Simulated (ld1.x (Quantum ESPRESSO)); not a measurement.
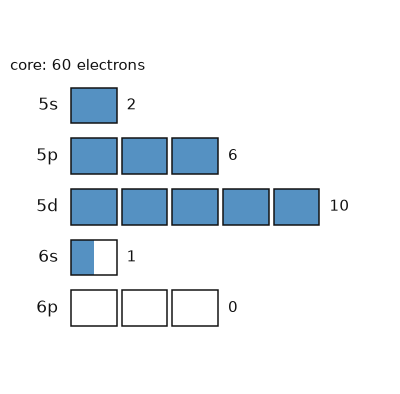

The valence shells of the reference configuration: a box for each of the 2l + 1 orbitals, shaded by the share of the shell that is filled, with the electron count at the right.

# Pseudopotential generation for Au (part 1 of 2)

- system: gold (Au, Z = 79), core [Kr] 4d10 4f14, reference valence 5s2 5p6 5d10 6s1 6p0, valence charge 19.
- method: RRKJ potential, PBE, fully relativistic, made with ld1.x (Quantum ESPRESSO) 7.5

### Summary

- outcome: generated, with a ghost state; no spin-orbit splitting in 5d; the pseudo-atom misses its reference levels by up to 0.94 eV (5d); ld1.x warns of wrong node counts
- reference test: the pseudo-atom misses its own reference levels by up to 0.94 eV
- cutoffs needed: 90 Ry and 160 Ry (the cutoffs, on a coarse ladder, from which the occupation-weighted sum of valence levels, in a spherical-Bessel basis at the reference potential, stays within 10 and 1 mRy of its value at 400 Ry); ghost states and empty shells don't enter this sum
- ghost test: ghost state below the valence levels: p3/2 at -2212.2 eV (spherical-Bessel basis up to 400 Ry, 20 bohr box)
- configuration tests: 1 of 7 tests not solved
- largest excitation error among the tests solved: +1141 meV (all-electron minus pseudo) for 5s2 5p6 5d8 6s0 6p0
- range over which the phases arctan(r u′/u) at the test radius agree within 0.05 rad (a looser test near the poles than one of phase shifts): s: up to about -1.1 Ry; p1/2: up to about -0.1 Ry; p3/2: up to about 1.3 Ry; d3/2: not judged, since its reference level lies on a steep step; d5/2: not judged, since its reference level lies on a steep step
- hardware: 1 CPU thread, shared host
- wall time: 3.6 s

### Remarks

The potential has a bound ghost state, so it can't be used as it stands. An excitation error of 1141 meV in its own tests makes this a poorly transferable potential. The potential has no spin-orbit splitting in 5d, whose channel is the local potential: both pseudo levels lie at −0.5069 Ry, against −0.5760 and −0.4639 Ry all-electron. ld1.x warns that it found 2 nodes in place of 1 for the p state with pseudo n = 3. It picks states by counting nodes, so it can end on another state than the one meant.

### Input
```
 &input
   title='Au', zed=79., rel=2, dft='PBE', iswitch=3,
   config='[Xe] 4f14 5d10 6s1 6p0', rel_dist='average',
   nld=5, rlderiv=2.15, eminld=-10.0, emaxld=5.0, deld=0.04
 /
 &inputp
   pseudotype=2, tm=.false., lloc=2,
   nlcc=.false.,
   file_pseudopw='Au.UPF', file_wfcaegen='ae.wfc', file_wfcncgen='nc.wfc', file_beta='beta', file_chi='chi'
 /
3
5S  1  0   2.00   0.00  1.50  1.50  0.0
5P  2  1   6.00   0.00  1.25  1.25  0.0
5D  3  2  10.00   0.00  1.95  1.95  0.0
 &test
   configts(1)='5s2 5p6 5d10 6s1 6p0'
 /
```

### Input of the test run
```
 &input
   title='Au', zed=79., rel=2, dft='PBE', iswitch=2,
   config='[Xe] 4f14 5d10 6s1 6p0', rel_dist='average'
 /
 &test
   file_pseudo='Au.UPF', nconf=8,
   configts(1)='5s2 5p6 5d10 6s1 6p0',
   configts(2)='5s2 5p6 5d10 6s0 6p0',
   configts(3)='5s2 5p6 5d9 6s0 6p0',
   configts(4)='5s2 5p6 5d8 6s0 6p0',
   configts(5)='5s2 5p6 5d10 6s0 6p1',
   configts(6)='5s2 5p5 5d10 6s1 6p0',
   configts(7)='5s2 5p6 5d10 6s0.5 6p0',
   configts(8)='5s2 5p6 5d9 6s2 6p0'
 /
```

Command:
```bash
ld1.x < Au.in > Au.out
```

### Log
```
     Program LD1 v.7.5
 state nlj           5           2   1.5000000000000000       not converged
 state nlj           5           2   2.5000000000000000       not converged
 state nlj           5           1  0.50000000000000000       not converged
 state nlj           5           1   1.5000000000000000       not converged
 state nlj           4           3   2.5000000000000000       not converged
 state nlj           4           3   3.5000000000000000       not converged
 state nlj           5           2   1.5000000000000000       not converged
 state nlj           5           2   2.5000000000000000       not converged
 state nlj           6           0  0.50000000000000000       not converged
 state nlj           6           1  0.50000000000000000       not converged
 state nlj           6           1   1.5000000000000000       not converged
 classical turning point too close to mesh           6           1           1
 classical turning point too close to mesh           6           1          -2
     --------------------------- All-electron run ----------------------------

     Au
     dirac relativistic calculation

     atomic number is 79.00
     dft =PBE   lsd =0 sic =0 latt =0  beta=0.20 tr2=1.0E-14
     Exchange-correlation= PBE
                           (   1   4   3   4   0   0   0)
     mesh =1279 r(mesh) = 100.03820 a.u. xmin = -7.00 dx = 0.01250
     1 Ry =  13.60569312 eV, c = 137.03599908

     n l j   nl                  e(Ry)          e(Ha)          e(eV)
     Spin orbit split results
     1 0 0.5 1S 1( 2.00)     -5928.1445     -2964.0723    -80656.5149
     2 0 0.5 2S 1( 2.00)     -1045.0861      -522.5431    -14219.1209
     2 1 0.5 2P 1( 2.00)     -1002.0067      -501.0034    -13632.9957
     2 1 1.5 2P 1( 4.00)      -867.0696      -433.5348    -11797.0835
     3 0 0.5 3S 1( 2.00)      -246.6382      -123.3191     -3355.6834
     3 1 0.5 3P 1( 2.00)      -227.3068      -113.6534     -3092.6671
     3 1 1.5 3P 1( 4.00)      -197.5295       -98.7648     -2687.5258
     4 0 0.5 4S 1( 2.00)       -53.5305       -26.7653      -728.3202
     4 1 0.5 4P 1( 2.00)       -45.2909       -22.6455      -616.2144
     4 1 1.5 4P 1( 4.00)       -38.1505       -19.0753      -519.0642
     3 2 1.5 3D 1( 4.00)      -165.5082       -82.7541     -2251.8534
     3 2 2.5 3D 1( 6.00)      -159.1098       -79.5549     -2164.7998
     5 0 0.5 5S 1( 2.00)        -7.9458        -3.9729      -108.1082
     5 1 0.5 5P 1( 2.00)        -5.2786        -2.6393       -71.8187
     5 1 1.5 5P 1( 4.00)        -4.0678        -2.0339       -55.3458
     4 2 1.5 4D 1( 4.00)       -24.6898       -12.3449      -335.9221
     4 2 2.5 4D 1( 6.00)       -23.3603       -11.6802      -317.8337
     4 3 2.5 4F 1( 6.00)        -6.1019        -3.0510       -83.0210
     4 3 3.5 4F 1( 8.00)        -5.8218        -2.9109       -79.2100
     5 2 1.5 5D 1( 4.00)        -0.5760        -0.2880        -7.8366
     5 2 2.5 5D 1( 6.00)        -0.4639        -0.2319        -6.3111
     6 0 0.5 6S 1( 1.00)        -0.4248        -0.2124        -5.7801
     6 1 0.5 6P 1( 0.00)        -0.0849        -0.0425        -1.1552
     6 1 1.5 6P 1( 0.00)        -0.0488        -0.0244        -0.6637
     Averaged results
     1 0     1S 1( 2.00)     -5928.1445     -2964.0723    -80656.5149
     2 0     2S 1( 2.00)     -1045.0861      -522.5431    -14219.1209
     2 1     2P 1( 6.00)      -912.0487      -456.0243    -12409.0542
     3 0     3S 1( 2.00)      -246.6382      -123.3191     -3355.6834
     3 1     3P 1( 6.00)      -207.4553      -103.7276     -2822.5729
     4 0     4S 1( 2.00)       -53.5305       -26.7653      -728.3202
     4 1     4P 1( 6.00)       -40.5306       -20.2653      -551.4476
     3 2     3D 1(10.00)      -161.6692       -80.8346     -2199.6212
     5 0     5S 1( 2.00)        -7.9458        -3.9729      -108.1082
     5 1     5P 1( 6.00)        -4.4714        -2.2357       -60.8368
     4 2     4D 1(10.00)       -23.8921       -11.9461      -325.0691
     4 3     4F 1(14.00)        -5.9419        -2.9709       -80.8433
     5 2     5D 1(10.00)        -0.5087        -0.2544        -6.9213
     6 0     6S 1( 1.00)        -0.4248        -0.2124        -5.7801
     6 1     6P 1( 0.00)        -0.0608        -0.0304        -0.8276

     final scf error:  3.9E-15 reached in  49 iterations

     Etot =  -38096.206402 Ry,  -19048.103201 Ha, -518325.293454 eV

     Ekin =   43785.087880 Ry,   21892.543940 Ha,  595726.469065 eV
     Encl =  -95978.078302 Ry,  -47989.039151 Ha,-1305848.279917 eV
     Eh   =   14827.795615 Ry,    7413.897808 Ha,  201742.436829 eV
     Exc  =    -731.011595 Ry,    -365.505797 Ha,   -9945.919430 eV

     normalization and overlap integrals

     s(1S/1S) =  1.000000  <r> =   0.0169  <r2> =    0.0004  r(max) =   0.0104
     s(2S/2S) =  1.000000  <r> =   0.0704  <r2> =    0.0059  r(max) =   0.0604
     s(2P/2P) =  1.000000  <r> =   0.0580  <r2> =    0.0042  r(max) =   0.0447
     s(2P/2P) =  1.000000  <r> =   0.0665  <r2> =    0.0054  r(max) =   0.0520
     s(3S/3S) =  1.000000  <r> =   0.1833  <r2> =    0.0386  r(max) =   0.1704
     s(3P/3P) =  1.000000  <r> =   0.1736  <r2> =    0.0352  r(max) =   0.1581
     s(3P/3P) =  1.000000  <r> =   0.1893  <r2> =    0.0416  r(max) =   0.1726
     s(4S/4S) =  1.000000  <r> =   0.4069  <r2> =    0.1870  r(max) =   0.3841
     s(4P/4P) =  1.000000  <r> =   0.4094  <r2> =    0.1909  r(max) =   0.3793
     s(4P/4P) =  1.000000  <r> =   0.4434  <r2> =    0.2236  r(max) =   0.4140
     s(3D/3D) =  1.000000  <r> =   0.1648  <r2> =    0.0319  r(max) =   0.1361
     s(3D/3D) =  1.000000  <r> =   0.1696  <r2> =    0.0336  r(max) =   0.1395
     s(5S/5S) =  1.000000  <r> =   0.9279  <r2> =    0.9667  r(max) =   0.8441
     s(5P/5P) =  1.000000  <r> =   1.0041  <r2> =    1.1406  r(max) =   0.8986
     s(5P/5P) =  1.000000  <r> =   1.1038  <r2> =    1.3808  r(max) =   0.9807
     s(4D/4D) =  1.000000  <r> =   0.4519  <r2> =    0.2362  r(max) =   0.4038
     s(4D/4D) =  1.000000  <r> =   0.4631  <r2> =    0.2479  r(max) =   0.4140
     s(4F/4F) =  1.000000  <r> =   0.4953  <r2> =    0.2974  r(max) =   0.3746
     s(4F/4F) =  1.000000  <r> =   0.5023  <r2> =    0.3060  r(max) =   0.3793
     s(5D/5D) =  1.000000  <r> =   1.5707  <r2> =    2.9799  r(max) =   1.1979
     s(5D/5D) =  1.000000  <r> =   1.6569  <r2> =    3.3460  r(max) =   1.2282
     s(6S/6S) =  1.000000  <r> =   2.8669  <r2> =    9.5073  r(max) =   2.3234
     s(6P/6P) =  1.000000  <r> =   4.4433  <r2> =   23.9471  r(max) =   3.2157
     s(6P/6P) =  1.000000  <r> =   5.3237  <r2> =   34.6520  r(max) =   3.8789

     ------------------------ End of All-electron run ------------------------

     --------------------- Generating NC pseudopotential ---------------------

      Generating local pot.: lloc=2, j= 1.50, matching radius rcloc =   1.9500

      Generating local pot.: lloc=2, j= 2.50, matching radius rcloc =   1.9500

     Fully relativistic calculation: |psi|^2

     Wfc 5S LC norm =  0.99941478 SC norm =  0.00058512 missing  0.00000010

     Wfc 5P LC norm =  0.99950042 SC norm =  0.00049945 missing  0.00000013

     Wfc 5P LC norm =  0.99958008 SC norm =  0.00041913 missing  0.00000078

      Wfc   5S  rcut= 1.500  Estimated cut-off energy=       60.38 Ry
      This function has    0 nodes for 0 < r <    1.500

      Wfc   5P  rcut= 1.259  Estimated cut-off energy=      114.09 Ry
      This function has    0 nodes for 0 < r <    1.259

      Wfc   5P  rcut= 1.259  Estimated cut-off energy=      112.92 Ry
      This function has    0 nodes for 0 < r <    1.259

     ------------------- End of pseudopotential generation -------------------

 state nlj           5           2   1.5000000000000000       not converged
 state nlj           5           2   2.5000000000000000       not converged
 state nlj           5           1  0.50000000000000000       not converged
 state nlj           5           1   1.5000000000000000       not converged
 state nlj           4           3   2.5000000000000000       not converged
 state nlj           4           3   3.5000000000000000       not converged
 state nlj           5           2   1.5000000000000000       not converged
 state nlj           5           2   2.5000000000000000       not converged
 state nlj           6           0  0.50000000000000000       not converged
 state nlj           6           1  0.50000000000000000       not converged
 state nlj           6           1   1.5000000000000000       not converged
 classical turning point too close to mesh           6           1           1
 classical turning point too close to mesh           6           1          -2
     --------------------------- All-electron run ----------------------------

     Au
     dirac relativistic calculation

     atomic number is 79.00
     dft =PBE   lsd =0 sic =0 latt =0  beta=0.20 tr2=1.0E-14
     Exchange-correlation= PBE
                           (   1   4   3   4   0   0   0)
     mesh =1279 r(mesh) = 100.03820 a.u. xmin = -7.00 dx = 0.01250
     1 Ry =  13.60569312 eV, c = 137.03599908

     n l j   nl                  e(Ry)          e(Ha)          e(eV)
     Spin orbit split results
     1 0 0.5 1S 1( 2.00)     -5928.1445     -2964.0723    -80656.5149
     2 0 0.5 2S 1( 2.00)     -1045.0861      -522.5431    -14219.1209
     2 1 0.5 2P 1( 2.00)     -1002.0067      -501.0034    -13632.9957
     2 1 1.5 2P 1( 4.00)      -867.0696      -433.5348    -11797.0835
     3 0 0.5 3S 1( 2.00)      -246.6382      -123.3191     -3355.6834
     3 1 0.5 3P 1( 2.00)      -227.3068      -113.6534     -3092.6671
     3 1 1.5 3P 1( 4.00)      -197.5295       -98.7648     -2687.5258
     4 0 0.5 4S 1( 2.00)       -53.5305       -26.7653      -728.3202
     4 1 0.5 4P 1( 2.00)       -45.2909       -22.6455      -616.2144
     4 1 1.5 4P 1( 4.00)       -38.1505       -19.0753      -519.0642
     3 2 1.5 3D 1( 4.00)      -165.5082       -82.7541     -2251.8534
     3 2 2.5 3D 1( 6.00)      -159.1098       -79.5549     -2164.7998
     5 0 0.5 5S 1( 2.00)        -7.9458        -3.9729      -108.1082
     5 1 0.5 5P 1( 2.00)        -5.2786        -2.6393       -71.8187
     5 1 1.5 5P 1( 4.00)        -4.0678        -2.0339       -55.3458
     4 2 1.5 4D 1( 4.00)       -24.6898       -12.3449      -335.9221
     4 2 2.5 4D 1( 6.00)       -23.3603       -11.6802      -317.8337
     4 3 2.5 4F 1( 6.00)        -6.1019        -3.0510       -83.0210
     4 3 3.5 4F 1( 8.00)        -5.8218        -2.9109       -79.2100
     5 2 1.5 5D 1( 4.00)        -0.5760        -0.2880        -7.8366
     5 2 2.5 5D 1( 6.00)        -0.4639        -0.2319        -6.3111
     6 0 0.5 6S 1( 1.00)        -0.4248        -0.2124        -5.7801
     6 1 0.5 6P 1( 0.00)        -0.0849        -0.0425        -1.1552
     6 1 1.5 6P 1( 0.00)        -0.0488        -0.0244        -0.6637
     Averaged results
     1 0     1S 1( 2.00)     -5928.1445     -2964.0723    -80656.5149
     2 0     2S 1( 2.00)     -1045.0861      -522.5431    -14219.1209
     2 1     2P 1( 6.00)      -912.0487      -456.0243    -12409.0542
     3 0     3S 1( 2.00)      -246.6382      -123.3191     -3355.6834
     3 1     3P 1( 6.00)      -207.4553      -103.7276     -2822.5729
     4 0     4S 1( 2.00)       -53.5305       -26.7653      -728.3202
     4 1     4P 1( 6.00)       -40.5306       -20.2653      -551.4476
     3 2     3D 1(10.00)      -161.6692       -80.8346     -2199.6212
     5 0     5S 1( 2.00)        -7.9458        -3.9729      -108.1082
     5 1     5P 1( 6.00)        -4.4714        -2.2357       -60.8368
     4 2     4D 1(10.00)       -23.8921       -11.9461      -325.0691
     4 3     4F 1(14.00)        -5.9419        -2.9709       -80.8433
     5 2     5D 1(10.00)        -0.5087        -0.2544        -6.9213
     6 0     6S 1( 1.00)        -0.4248        -0.2124        -5.7801
     6 1     6P 1( 0.00)        -0.0608        -0.0304        -0.8276

     final scf error:  3.9E-15 reached in  49 iterations

     Etot =  -38096.206402 Ry,  -19048.103201 Ha, -518325.293454 eV

     Ekin =   43785.087880 Ry,   21892.543940 Ha,  595726.469065 eV
     Encl =  -95978.078302 Ry,  -47989.039151 Ha,-1305848.279917 eV
     Eh   =   14827.795615 Ry,    7413.897808 Ha,  201742.436829 eV
     Exc  =    -731.011595 Ry,    -365.505797 Ha,   -9945.919430 eV

     normalization and overlap integrals

     s(1S/1S) =  1.000000  <r> =   0.0169  <r2> =    0.0004  r(max) =   0.0104
     s(2S/2S) =  1.000000  <r> =   0.0704  <r2> =    0.0059  r(max) =   0.0604
     s(2P/2P) =  1.000000  <r> =   0.0580  <r2> =    0.0042  r(max) =   0.0447
     s(2P/2P) =  1.000000  <r> =   0.0665  <r2> =    0.0054  r(max) =   0.0520
     s(3S/3S) =  1.000000  <r> =   0.1833  <r2> =    0.0386  r(max) =   0.1704
     s(3P/3P) =  1.000000  <r> =   0.1736  <r2> =    0.0352  r(max) =   0.1581
     s(3P/3P) =  1.000000  <r> =   0.1893  <r2> =    0.0416  r(max) =   0.1726
     s(4S/4S) =  1.000000  <r> =   0.4069  <r2> =    0.1870  r(max) =   0.3841
     s(4P/4P) =  1.000000  <r> =   0.4094  <r2> =    0.1909  r(max) =   0.3793
     s(4P/4P) =  1.000000  <r> =   0.4434  <r2> =    0.2236  r(max) =   0.4140
     s(3D/3D) =  1.000000  <r> =   0.1648  <r2> =    0.0319  r(max) =   0.1361
     s(3D/3D) =  1.000000  <r> =   0.1696  <r2> =    0.0336  r(max) =   0.1395
     s(5S/5S) =  1.000000  <r> =   0.9279  <r2> =    0.9667  r(max) =   0.8441
     s(5P/5P) =  1.000000  <r> =   1.0041  <r2> =    1.1406  r(max) =   0.8986
     s(5P/5P) =  1.000000  <r> =   1.1038  <r2> =    1.3808  r(max) =   0.9807
     s(4D/4D) =  1.000000  <r> =   0.4519  <r2> =    0.2362  r(max) =   0.4038
     s(4D/4D) =  1.000000  <r> =   0.4631  <r2> =    0.2479  r(max) =   0.4140
     s(4F/4F) =  1.000000  <r> =   0.4953  <r2> =    0.2974  r(max) =   0.3746
     s(4F/4F) =  1.000000  <r> =   0.5023  <r2> =    0.3060  r(max) =   0.3793
     s(5D/5D) =  1.000000  <r> =   1.5707  <r2> =    2.9799  r(max) =   1.1979
     s(5D/5D) =  1.000000  <r> =   1.6569  <r2> =    3.3460  r(max) =   1.2282
     s(6S/6S) =  1.000000  <r> =   2.8669  <r2> =    9.5073  r(max) =   2.3234
     s(6P/6P) =  1.000000  <r> =   4.4433  <r2> =   23.9471  r(max) =   3.2157
     s(6P/6P) =  1.000000  <r> =   5.3237  <r2> =   34.6520  r(max) =   3.8789

     ------------------------ End of All-electron run ------------------------

     Computing logarithmic derivative in   2.14218

       Warning: n=3, l=1 expected 1 nodes, found 2
       Setting wfc to zero for this iteration
       (This warning will only be printed once per wavefunction)

     Computing logarithmic derivative in   2.14218
     Computing the partial wave expansion
     R is outside the sphere for l=    0 j= 0.50
     R is outside the sphere for l=    1 j= 0.50
     R is outside the sphere for l=    1 j= 1.50
       no projector for channel:   2
       no projector for channel:   2

     ---------------------- Testing the pseudopotential ----------------------

     Au
     dirac relativistic calculation

     atomic number is 79.00   valence charge is 19.00
     dft =PBE   lsd =0 sic =0 latt =0  beta=0.20 tr2=1.0E-14
     mesh =1279 r(mesh) = 100.03820 xmin = -7.00 dx = 0.01250

     n l  j  nl             e AE (Ry)       e PS (Ry)    De AE-PS (Ry)
     1 0 0.5 5S   1( 2.00)       -7.94581       -7.94580       -0.00000
     2 1 0.5 5P   1( 2.00)       -5.27858       -5.27858       -0.00000
     2 1 1.5 5P   1( 4.00)       -4.06784       -4.06784       -0.00000
     3 2 1.5 5D   1( 4.00)       -0.57598       -0.50688       -0.06910  !
     3 2 2.5 5D   1( 6.00)       -0.46386       -0.50688        0.04302  !
     2 0 0.5 6S   1( 1.00)       -0.42483       -0.38845       -0.03638  !
     3 1 0.5 6P   1( 0.00)       -0.08491       -0.09375        0.00884  !
     3 1 1.5 6P   1( 0.00)       -0.04878       -0.04878        0.00000

     eps = 9.7E-15  iter = 27

     Etot =  -38096.206402 Ry,  -19048.103201 Ha, -518325.293454 eV
     Etotps =  -272.438268 Ry,    -136.219134 Ha,   -3706.711468 eV

     Ekin =      86.193696 Ry,      43.096848 Ha,    1172.724983 eV
     Encl =    -564.432050 Ry,    -282.216025 Ha,   -7679.489255 eV
     Ehrt =     231.923237 Ry,     115.961618 Ha,    3155.476385 eV
     Ecxc =     -25.323160 Ry,     -12.661580 Ha,    -344.539148 eV
     Epseu=      -0.799991 Ry,      -0.399996 Ha,     -10.884433 eV

     ---------------------- End of pseudopotential test ----------------------
```

### Output of the test run (extracts)
```
     ---------------------- Testing the pseudopotential ----------------------

     Au
     dirac relativistic calculation

     atomic number is 79.00   valence charge is 19.00
     dft =PBE   lsd =0 sic =0 latt =0  beta=0.20 tr2=1.0E-14
     mesh =1279 r(mesh) = 100.03820 xmin = -7.00 dx = 0.01250

     n l  j  nl             e AE (Ry)       e PS (Ry)    De AE-PS (Ry)
     1 0 0.5 5S   1( 2.00)       -7.94581       -7.94580       -0.00000
     2 1 0.5 5P   1( 2.00)       -5.27858       -5.27858       -0.00000
     2 1 1.5 5P   1( 4.00)       -4.06784       -4.06784       -0.00000
     3 2 1.5 5D   1( 4.00)       -0.57598       -0.50688       -0.06910  !
     3 2 2.5 5D   1( 6.00)       -0.46386       -0.50688        0.04302  !
     2 0 0.5 6S   1( 1.00)       -0.42483       -0.38845       -0.03638  !
     3 1 0.5 6P   1( 0.00)       -0.08491       -0.09375        0.00884  !
     3 1 1.5 6P   1( 0.00)       -0.04878       -0.04878        0.00000

     eps = 4.9E-15  iter = 23

     Etot =  -38096.206402 Ry,  -19048.103201 Ha, -518325.293454 eV
     Etotps =  -272.438266 Ry,    -136.219133 Ha,   -3706.711438 eV

     Ekin =      86.193700 Ry,      43.096850 Ha,    1172.725025 eV
     Encl =    -564.432051 Ry,    -282.216026 Ha,   -7679.489275 eV
     Ehrt =     231.923237 Ry,     115.961619 Ha,    3155.476395 eV
     Ecxc =     -25.323160 Ry,     -12.661580 Ha,    -344.539150 eV
     Epseu=      -0.799991 Ry,      -0.399996 Ha,     -10.884433 eV

     ---------------------- End of pseudopotential test ----------------------
```

(Continued in part 2.)
